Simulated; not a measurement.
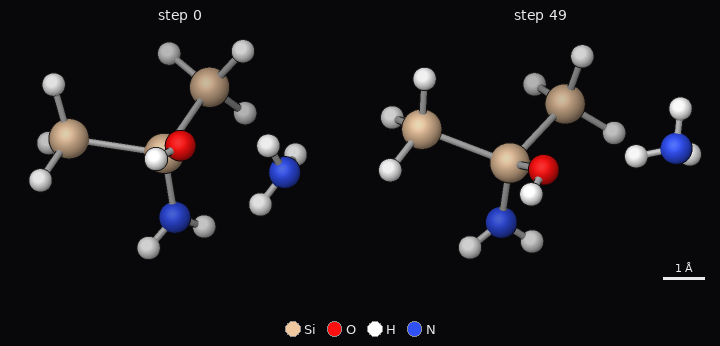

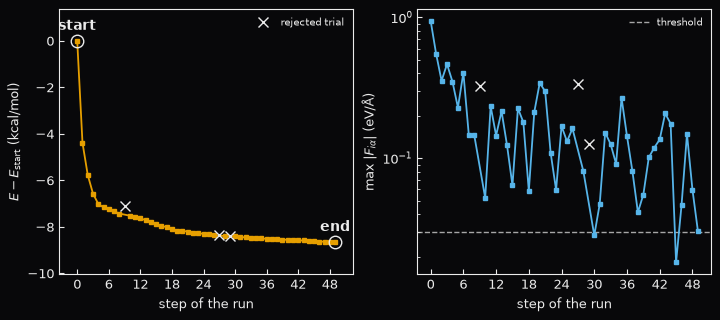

First and last geometry of a relaxation of Si₃N₂H₁₂O, with the history of the run. A ball-and-stick model, seen at a tilt.

The run was meant to prepare an end point of a later path (reaction) calculation, from a guessed geometry; whether the relaxed structure still is that end point isn't judged here.

Theory: RHF/def2-SVP.

The input:
```yaml
crystal:
  periodic: [false, false, false]
  atoms:
    - { symbol: Si, position_ang: [-0.126056, -0.058943, 0.010157] }
    - { symbol: O, position_ang: [-0.265394, 0.02019, 1.677872] }
    - { symbol: H, position_ang: [-1.082193, 0.328352, 2.034414] }
    - { symbol: Si, position_ang: [2.154289, 0.047552, -0.608116] }
    - { symbol: H, position_ang: [2.557014, -1.167963, -1.362125] }
    - { symbol: H, position_ang: [2.378313, 1.222056, -1.490745] }
    - { symbol: H, position_ang: [3.026276, 0.181475, 0.582882] }
    - { symbol: Si, position_ang: [-1.27704, 1.871172, -0.781167] }
    - { symbol: H, position_ang: [-2.714097, 1.804663, -0.387416] }
    - { symbol: H, position_ang: [-0.715893, 3.125571, -0.214582] }
    - { symbol: H, position_ang: [-1.216082, 1.958855, -2.263789] }
    - { symbol: "N", position_ang: [-0.899017, -1.411451, -0.738578] }
    - { symbol: H, position_ang: [-1.879711, -1.435741, -0.938609] }
    - { symbol: H, position_ang: [-0.407636, -2.183146, -1.150523] }
    - { symbol: "N", position_ang: [1.184115, -2.443555, 1.383624] }
    - { symbol: H, position_ang: [0.291573, -2.567253, 0.95267] }
    - { symbol: H, position_ang: [1.94293, -2.467424, 0.728544] }
    - { symbol: H, position_ang: [1.19771, -1.608911, 1.973786] }
basis:
  gaussian: { orbitals: def2-SVP }
hamiltonian:
  xc: hf
relax:
  f_tol: 0.03
  max_steps: 50
```

Run as
```bash
dft run input.yaml --threads 4 --pin off --max-ram 5120MiB --backend cpu --events-out ev --progress --plain --runs-dir out
```

Question: What do the curves and the structures tell?

Answer: The relaxation stopped without meeting its thresholds, so the last structure isn't shown to be converged. It used up its limit of 50 steps. H17 moves most after the best rigid fit: 2.25 Å. By element the largest moves are H 2.25 Å, N 1.25 Å, O 0.78 Å, Si 0.54 Å. Near-neighbour distances that change, for instance: N15–H18 1.022 → 1.006 Å, Si1–Si8 2.382 → 2.372 Å, N15–H16 0.999 → 1.006 Å, Si1–N12 1.728 → 1.723 Å. Bond angles that change, for instance: H16–N15–H17 113.0° → 106.8°, O2–Si1–Si4 109.8° → 103.7°, Si4–Si1–Si8 110.0° → 114.6°. Among other motions, groups turn about Si1–Si4 by about 45°, Si1–O2 by about 25°. The energy falls by 8.65 kcal/mol in 46 accepted moves (49 points after the start). Largest force component: 0.94 eV/Å at the start, 0.03 eV/Å at the end. The line search rejected the trial steps at points 9, 27, 29 of the run, counted from 0. The forces were under the threshold at step 30 (counted from 0), but the run went on from there.

Limits of the set-up: the start holds two separate molecules, 2.2 Å apart at their closest, whose relative position is a soft coordinate and is computed without a dispersion correction; Hartree-Fock leaves out electron correlation.

Run time: a run of the calculation behind this (18 atoms in its input) lasted 82 s of wall time on 4 threads of Arm Neoverse V2, with a peak memory of 0.47 GiB. The host was shared, so the time is rough. The program was a development build.
